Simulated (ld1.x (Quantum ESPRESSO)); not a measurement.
# Phosphorus: generating and testing a TM potential

Aim: build the potential from the settings below, then test how well it stands in for the atom: other configurations, scattering, ghost states and the plane-wave cutoff that it needs.

Program: ld1.x (Quantum ESPRESSO) 7.5. Reference atom: PBEsol, scalar-relativistic, spherical and spin-unpolarised. All values are calculated.

## (1) Starting point

The settings as typed:

| Property | Result |
| --- | --- |
| element | phosphorus (P, Z = 15) |
| type | norm-conserving Troullier–Martins (Kleinman–Bylander form) |
| frozen core | [He] |
| valence charge | 13 |
| reference configuration | 2s2 2p6 3s1 3p4 |
| partial waves | 2s (bound): rc 0.70 bohr; 2p (bound): rc 0.65 bohr |
| occupied shells without a wave | 3p, 3s |
| local potential | the p channel |
| core correction | not asked for |

## (2) Generation

Input file P.in:

```
 &input
   title='P', zed=15., rel=1, dft='PBESOL', iswitch=3,
   config='[Ne] 3s1 3p4',
   nld=2, rlderiv=0.80, eminld=-15.0, emaxld=5.0, deld=0.04
 /
 &inputp
   pseudotype=2, tm=.true., lloc=1,
   nlcc=.false.,
   file_pseudopw='P.UPF', file_wfcaegen='ae.wfc', file_wfcncgen='nc.wfc', file_beta='beta', file_chi='chi'
 /
2
2S  1  0   2.00   0.00  0.70  0.70  0.0
2P  2  1   6.00   0.00  0.65  0.65  0.0
 &test
   configts(1)='2s2 2p6 3s1 3p4'
 /
```

Started as:

```sh
$ ld1.x < P.in > P.out
```

The output, P.out (without the banner and most projector matrices):

```text
     Program LD1 v.7.5
     --------------------------- All-electron run ----------------------------

     P
     scalar relativistic calculation

     atomic number is 15.00
     dft =PBESOL   lsd =0 sic =0 latt =0  beta=0.20 tr2=1.0E-14
     Exchange-correlation= PBESOL
                           (   1   4  10   8   0   0   0)
     mesh =1147 r(mesh) = 101.18493 a.u. xmin = -7.00 dx = 0.01250
     1 Ry =  13.60569312 eV, c = 137.03599908

     n l     nl                  e(Ry)          e(Ha)          e(eV)
     1 0     1S 1( 2.00)      -153.0125       -76.5062     -2081.8406
     2 0     2S 1( 2.00)       -12.8697        -6.4348      -175.1010
     2 1     2P 1( 6.00)        -9.2498        -4.6249      -125.8494
     3 0     3S 1( 1.00)        -1.0748        -0.5374       -14.6230
     3 1     3P 1( 4.00)        -0.4442        -0.2221        -6.0443

     final scf error:  9.7E-15 reached in  21 iterations

     Etot =    -682.002110 Ry,    -341.001055 Ha,   -9279.111418 eV

     Ekin =     683.992152 Ry,     341.996076 Ha,    9306.187314 eV
     Encl =   -1626.822773 Ry,    -813.411387 Ha,  -22134.051415 eV
     Eh   =     305.501326 Ry,     152.750663 Ha,    4156.557296 eV
     Exc  =     -44.672815 Ry,     -22.336408 Ha,    -607.804613 eV

     normalization and overlap integrals

     s(1S/1S) =  1.000000  <r> =   0.1037  <r2> =    0.0145  r(max) =   0.0675
     s(2S/2S) =  1.000000  <r> =   0.5203  <r2> =    0.3228  r(max) =   0.4187
     s(2P/2P) =  1.000000  <r> =   0.4854  <r2> =    0.2958  r(max) =   0.3559
     s(3S/3S) =  1.000000  <r> =   1.8787  <r2> =    4.1057  r(max) =   1.5557
     s(3P/3P) =  1.000000  <r> =   2.3179  <r2> =    6.4434  r(max) =   1.8075

     ------------------------ End of All-electron run ------------------------

     --------------------- Generating NC pseudopotential ---------------------

      Generating local pot.: lloc=1, matching radius rcloc =   0.6500

      Wfc   2S  rcut= 0.699  Using Troullier-Martins method

     ------------------- End of pseudopotential generation -------------------

     [... the all-electron block is printed once more ...]


     Computing logarithmic derivative in   0.79710
     Computing logarithmic derivative in   0.79710
     Computing the partial wave expansion
     R is outside the sphere for l=    0 j= 0.00
       no projector for channel:   1

     ---------------------- Testing the pseudopotential ----------------------

     P
     scalar relativistic calculation

     atomic number is 15.00   valence charge is 13.00
     dft =PBESOL   lsd =0 sic =0 latt =0  beta=0.20 tr2=1.0E-14
     mesh =1147 r(mesh) = 101.18493 xmin = -7.00 dx = 0.01250

     n l     nl             e AE (Ry)        e PS (Ry)    De AE-PS (Ry)
     1 0     2S   1( 2.00)      -12.86969      -12.86980        0.00012
     2 1     2P   1( 6.00)       -9.24976       -9.24995        0.00019
     2 0     3S   1( 1.00)       -1.07477       -1.07460       -0.00017
     3 1     3P   1( 4.00)       -0.44425       -0.43321       -0.01103  !

     eps = 9.2E-15  iter = 20

     Etot =    -682.002110 Ry,    -341.001055 Ha,   -9279.111418 eV
     Etotps =  -248.079576 Ry,    -124.039788 Ha,   -3375.294584 eV

     Ekin =     185.980141 Ry,      92.990071 Ha,    2530.388729 eV
     Encl =    -605.128285 Ry,    -302.564142 Ha,   -8233.189745 eV
     Ehrt =     171.782833 Ry,      85.891416 Ha,    2337.224504 eV
     Ecxc =     -25.173457 Ry,     -12.586728 Ha,    -342.502328 eV
     Epseu=      24.459192 Ry,      12.229596 Ha,     332.784256 eV

     ---------------------- End of pseudopotential test ----------------------
```

Wall time 5.2 s (1 thread, shared host). This counts the later configuration tests of the new file too.

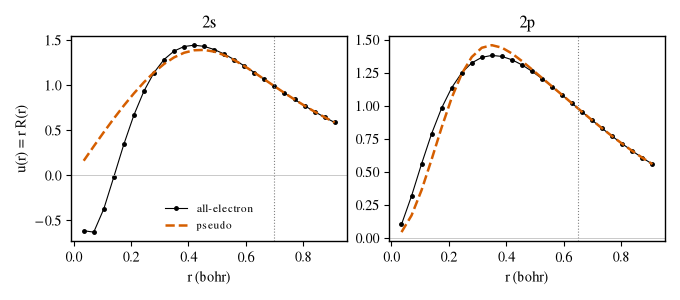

Bound waves of the atom and their pseudo partners (2s, 2p), with the matching radii dotted. The curves join 26 sampled radii.

## (3) Transferability test

Input file P.test.in:

```
 &input
   title='P', zed=15., rel=1, dft='PBESOL', iswitch=2,
   config='[Ne] 3s1 3p4'
 /
 &test
   file_pseudo='P.UPF', nconf=8,
   configts(1)='2s2 2p6 3s1 3p4',
   configts(2)='2s2 2p6 3s2 3p3',
   configts(3)='2s2 2p6 3s2 3p2',
   configts(4)='2s2 2p6 3s2 3p1',
   configts(5)='2s2 2p6 3s1 3p3',
   configts(6)='2s2 2p6 3s2 3p0',
   configts(7)='2s1 2p6 3s2 3p3',
   configts(8)='2s2 2p6 3s2 3p2.5'
 /
```

Started as:

```sh
$ ld1.x < P.test.in > P.test.out
```

P.test.out, the pseudopotential blocks:

```text
     ---------------------- Testing the pseudopotential ----------------------

     P
     scalar relativistic calculation

     atomic number is 15.00   valence charge is 13.00
     dft =PBESOL   lsd =0 sic =0 latt =0  beta=0.20 tr2=1.0E-14
     mesh =1147 r(mesh) = 101.18493 xmin = -7.00 dx = 0.01250

     n l     nl             e AE (Ry)        e PS (Ry)    De AE-PS (Ry)
     1 0     2S   1( 2.00)      -12.86969      -12.86980        0.00012
     2 1     2P   1( 6.00)       -9.24976       -9.24995        0.00019
     2 0     3S   1( 1.00)       -1.07477       -1.07460       -0.00017
     3 1     3P   1( 4.00)       -0.44425       -0.43321       -0.01103  !

     eps = 1.0E-14  iter = 22

     Etot =    -682.002110 Ry,    -341.001055 Ha,   -9279.111419 eV
     Etotps =  -248.079576 Ry,    -124.039788 Ha,   -3375.294582 eV

     Ekin =     185.980141 Ry,      92.990071 Ha,    2530.388731 eV
     Encl =    -605.128285 Ry,    -302.564142 Ha,   -8233.189744 eV
     Ehrt =     171.782833 Ry,      85.891416 Ha,    2337.224503 eV
     Ecxc =     -25.173457 Ry,     -12.586728 Ha,    -342.502328 eV
     Epseu=      24.459192 Ry,      12.229596 Ha,     332.784256 eV

     ---------------------- End of pseudopotential test ----------------------

     ---------------------- Testing the pseudopotential ----------------------

     P
     [...]
     n l     nl             e AE (Ry)        e PS (Ry)    De AE-PS (Ry)
     1 0     2S   1( 2.00)      -12.75708      -12.74571       -0.01137  !
     2 1     2P   1( 6.00)       -9.13816       -9.12482       -0.01333  !
     2 0     3S   1( 2.00)       -1.02288       -1.01996       -0.00293
     3 1     3P   1( 3.00)       -0.40274       -0.39041       -0.01233  !

     eps = 5.6E-15  iter = 24

     Etot =    -682.627529 Ry,    -341.313765 Ha,   -9287.620682 eV
     Etotps =  -248.715154 Ry,    -124.357577 Ha,   -3383.942058 eV
     dEtot_ae =      -0.625419 Ry
     dEtot_ps =      -0.635578 Ry,   Delta E=       0.010158 Ry

     [...]
     ---------------------- End of pseudopotential test ----------------------

     ---------------------- Testing the pseudopotential ----------------------

     P
     [...]
     n l     nl             e AE (Ry)        e PS (Ry)    De AE-PS (Ry)
     1 0     2S   1( 2.00)      -13.53773      -13.51406       -0.02367  !
     2 1     2P   1( 6.00)       -9.92029       -9.89365       -0.02664  !
     2 0     3S   1( 2.00)       -1.70722       -1.69752       -0.00970  !
     3 1     3P   1( 2.00)       -1.04225       -1.02118       -0.02106  !

     eps = 6.4E-15  iter = 21

     Etot =    -681.914725 Ry,    -340.957363 Ha,   -9277.922487 eV
     Etotps =  -248.018977 Ry,    -124.009488 Ha,   -3374.470084 eV
     dEtot_ae =       0.087385 Ry
     dEtot_ps =       0.060600 Ry,   Delta E=       0.026785 Ry

     [...]
     ---------------------- End of pseudopotential test ----------------------

     ---------------------- Testing the pseudopotential ----------------------

     P
     [...]
     n l     nl             e AE (Ry)        e PS (Ry)    De AE-PS (Ry)
     1 0     2S   1( 2.00)      -14.48530      -14.44736       -0.03794  !
     2 1     2P   1( 6.00)      -10.87084      -10.82808       -0.04276  !
     2 0     3S   1( 2.00)       -2.49135       -2.47504       -0.01630  !
     3 1     3P   1( 1.00)       -1.78162       -1.75090       -0.03072  !

     eps = 6.5E-15  iter = 19

     Etot =    -680.510043 Ry,    -340.255022 Ha,   -9258.810818 eV
     Etotps =  -246.639990 Ry,    -123.319995 Ha,   -3355.708021 eV
     dEtot_ae =       1.492067 Ry
     dEtot_ps =       1.439586 Ry,   Delta E=       0.052481 Ry

     [...]
     ---------------------- End of pseudopotential test ----------------------

     ---------------------- Testing the pseudopotential ----------------------

     P
     [...]
     n l     nl             e AE (Ry)        e PS (Ry)    De AE-PS (Ry)
     1 0     2S   1( 2.00)      -13.64657      -13.63639       -0.01017  !
     2 1     2P   1( 6.00)      -10.02795      -10.01708       -0.01087  !
     2 0     3S   1( 1.00)       -1.75782       -1.75180       -0.00601  !
     3 1     3P   1( 3.00)       -1.08595       -1.06728       -0.01866  !

     eps = 4.2E-15  iter = 20

     Etot =    -681.246262 Ry,    -340.623131 Ha,   -9268.827582 eV
     Etotps =  -247.338491 Ry,    -123.669246 Ha,   -3365.211609 eV
     dEtot_ae =       0.755848 Ry
     dEtot_ps =       0.741085 Ry,   Delta E=       0.014763 Ry

     [...]
     ---------------------- End of pseudopotential test ----------------------

     ---------------------- Testing the pseudopotential ----------------------

     P
     [...]
     n l     nl             e AE (Ry)        e PS (Ry)    De AE-PS (Ry)
     1 0     2S   1( 2.00)      -15.57769      -15.52230       -0.05538  !
     2 1     2P   1( 6.00)      -11.96794      -11.90492       -0.06302  !
     2 0     3S   1( 2.00)       -3.34810       -3.32443       -0.02367  !
     3 1     3P   1( 0.00)       -2.59566       -2.55324       -0.04242  !

     eps = 8.6E-15  iter = 14

     Etot =    -678.326721 Ry,    -339.163360 Ha,   -9229.105201 eV
     Etotps =  -244.492900 Ry,    -122.246450 Ha,   -3326.495372 eV
     dEtot_ae =       3.675389 Ry
     dEtot_ps =       3.586676 Ry,   Delta E=       0.088713 Ry

     [...]
     ---------------------- End of pseudopotential test ----------------------

     ---------------------- Testing the pseudopotential ----------------------

     P
     [...]
     n l     nl             e AE (Ry)        e PS (Ry)    De AE-PS (Ry)
     1 0     2S   1( 1.00)      -14.94169      -14.96417        0.02247  !
     2 1     2P   1( 6.00)      -11.39783      -11.41388        0.01605  !
     2 0     3S   1( 2.00)       -1.93767       -1.93703       -0.00064
     3 1     3P   1( 3.00)       -1.21415       -1.18886       -0.02529  !

     eps = 8.2E-15  iter = 24

     Etot =    -668.800151 Ry,    -334.400075 Ha,   -9099.489614 eV
     Etotps =  -234.882166 Ry,    -117.441083 Ha,   -3195.734676 eV
     dEtot_ae =      13.201959 Ry
     dEtot_ps =      13.197410 Ry,   Delta E=       0.004549 Ry

     [...]
     ---------------------- End of pseudopotential test ----------------------

     ---------------------- Testing the pseudopotential ----------------------

     P
     [...]
     n l     nl             e AE (Ry)        e PS (Ry)    De AE-PS (Ry)
     1 0     2S   1( 2.00)      -13.12447      -13.10712       -0.01736  !
     2 1     2P   1( 6.00)       -9.50612       -9.48640       -0.01972  !
     2 0     3S   1( 2.00)       -1.35038       -1.34397       -0.00641  !
     3 1     3P   1( 2.50)       -0.70803       -0.69138       -0.01665  !

     eps = 8.7E-15  iter = 25

     Etot =    -682.351168 Ry,    -341.175584 Ha,   -9283.860587 eV
     Etotps =  -248.446022 Ry,    -124.223011 Ha,   -3380.280336 eV
     dEtot_ae =      -0.349057 Ry
     dEtot_ps =      -0.366446 Ry,   Delta E=       0.017389 Ry

     [...]
     ---------------------- End of pseudopotential test ----------------------
```

The tests as a table, with energies relative to 2s2 2p6 3s1 3p4.

| valence configuration | charge | ΔE all-electron (eV) | error AE − PS (meV) |
| --- | --- | --- | --- |
| 2s2 2p6 3s2 3p3 | 0 | -8.509 | +138 |
| 2s2 2p6 3s2 3p2 | +1 | 1.189 | +364 |
| 2s2 2p6 3s2 3p1 | +2 | 20.301 | +714 |
| 2s2 2p6 3s1 3p3 | +1 | 10.284 | +201 |
| 2s2 2p6 3s2 3p0 | +3 | 50.006 | +1207 |
| 2s1 2p6 3s2 3p3 | +1 | 179.622 | +62 |
| 2s2 2p6 3s2 3p2.5 | +0.5 | -4.749 | +237 |

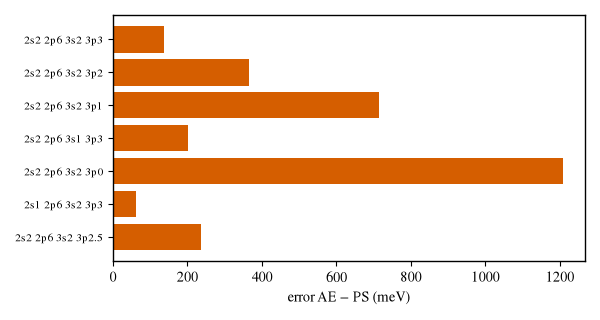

Error of the potential in each test configuration.

## (4) Scattering by logarithmic derivatives

Taken from the files of the generation run. The phase is arctan(r·u′/u) with u = r·R, unwrapped, with energies in Ry. A pole is an energy at which the radial function vanishes at the test radius. The pseudo phase is shifted by a multiple of π to meet the all-electron one at the reference energy. Levels narrower than the energy grid can be missing from the poles. The last column is the largest difference on the grid between −1 and +1 Ry.

```tsv
channel	radius (bohr)	reference (Ry)	poles AE	poles PS	window around the reference with phases within 0.05 rad (Ry)	largest difference near zero (rad)
s	0.80	-12.87	-8.01	-8.00	the whole range	0.000
p	0.80	-9.25	-5.61	-5.55	the whole range	0.013
```

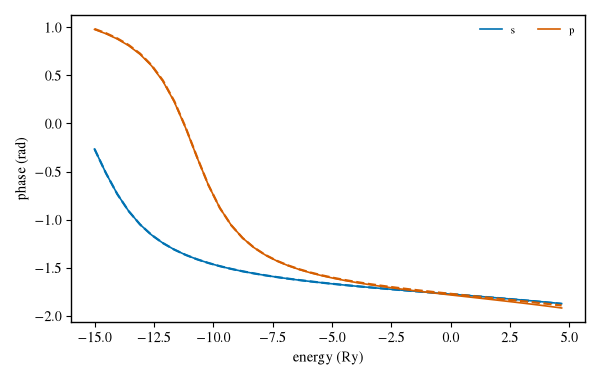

Phases by channel: all-electron solid, pseudo dashed.

## (5) Plane-wave convergence, by spherical Bessel functions

A separate test, outside the generator: the pseudo-atom's Hamiltonian at the reference potential is diagonalised in spherical Bessel functions j_l(qr) that vanish at 20 bohr, with q² up to the cutoff.

All-electron valence levels (Ry): 2s -12.8697, 3s -1.0748, 2p -9.2498, 3p -0.4442. The lowest levels of each channel (Ry) by cutoff; the last column sums, over occupied levels, occupation times the distance from the level at 400 Ry. A positive value at high cutoff is not a bound level.

| cutoff (Ry) | s #1 | s #2 | p #1 | p #2 | d #1 | f #1 | Σ f·Δε (mRy) |
| --- | --- | --- | --- | --- | --- | --- | --- |
| 8 | -7.8169 | -0.4563 | -1.2371 | 0.0067 | 0.0653 | 0.1151 | 60549.1 |
| 18 | -11.1377 | -0.8233 | -2.3428 | -0.0327 | 0.0649 | 0.1151 | 46748.6 |
| 35 | -12.5883 | -1.0264 | -3.7406 | -0.1024 | 0.0648 | 0.1151 | 34978.8 |
| 55 | -12.8099 | -1.0692 | -4.8927 | -0.1697 | 0.0647 | 0.1151 | 27311.0 |
| 90 | -12.8219 | -1.0712 | -6.5540 | -0.2728 | 0.0647 | 0.1151 | 16905.1 |
| 140 | -12.8588 | -1.0730 | -8.1466 | -0.3682 | 0.0647 | 0.1151 | 6892.1 |
| 230 | -12.8681 | -1.0734 | -9.1394 | -0.4257 | 0.0646 | 0.1151 | 686.5 |
| 400 | -12.8699 | -1.0746 | -9.2480 | -0.4331 | 0.0646 | 0.1151 | 0.0 |

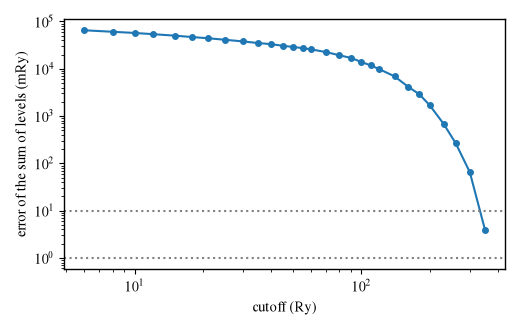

Occupation-weighted error of the valence levels against the cutoff; the dotted lines mark 10 and 1 mRy.

The sum stays within 10 mRy only somewhere over 300 Ry and within 1 mRy only somewhere over 300 Ry. The sum leaves out empty levels, which can need more. Ghost test: no level below the all-electron spectrum of its channel (s, p, d, f tested).

## (6) What came out

| quantity | value |
| --- | --- |
| cutoffs for 10 and 1 mRy, occupied levels | over 300 Ry and over 300 Ry |
| bound ghosts | none found |
| largest miss of a reference level | 150 meV (3p) |
| largest test error (AE − PS) | +1207 meV, for 2s2 2p6 3s2 3p0 |
| largest phase difference near zero energy, channels read | 0.013 rad |

In words: Already in the reference configuration the 3p level is off by 150 meV; it has no partial wave or projector of its own. The worst unpolarised test, 2s2 2p6 3s2 3p0, is off by 1207 meV on 50.0 eV; by total energies transferability rates as poor. That test lies far up in energy; among those under 40 eV, nearer to bonding, the largest error is 714 meV. It counts as very hard, with over 300 Ry needed at the looser tolerance. The slowest occupied level is 2p: taken alone it needs over 300 Ry to come within 1 mRy, against 300 Ry for 3p. It is free of bound ghosts as far as tested. Near zero energy the phases of the channels with partial waves agree within 0.013 rad. These are tests on the free atom; a crystal test is still owed.
